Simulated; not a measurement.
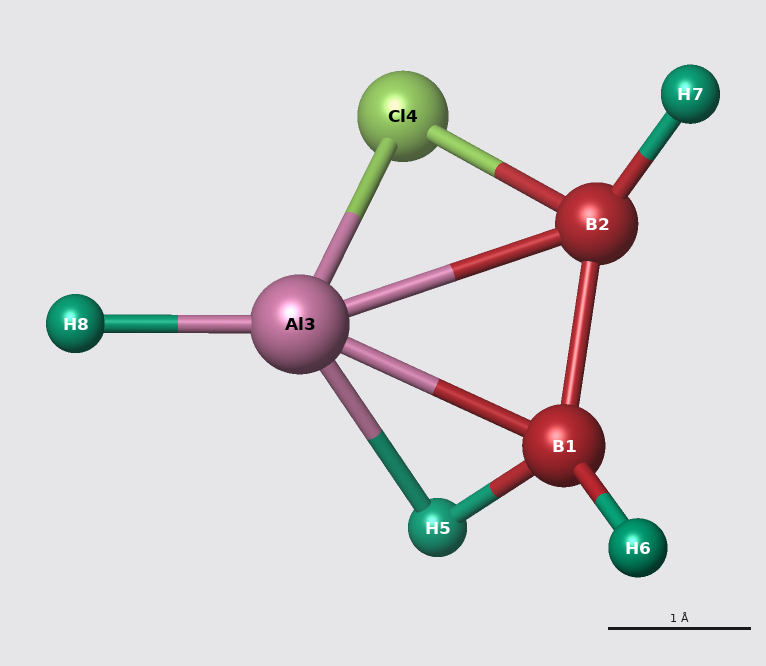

Atoms carry their numbers in the input. Computed geometry: PBE-D4/def2-SVP optimisation. No frequency run is at hand to confirm it as a minimum.

> Which bond is the longest?

Al3–Cl4, 2.318 Å.

> What is the dihedral angle Al3–B1–B2–Cl4?

43° in size, that is gauche.

Time and hardware: a run of the calculation behind this (8 atoms in its input) needed 28 s of wall time on 2 threads of Intel Xeon 6975P-C. The host was shared, so the time is rough. The program was a development build.
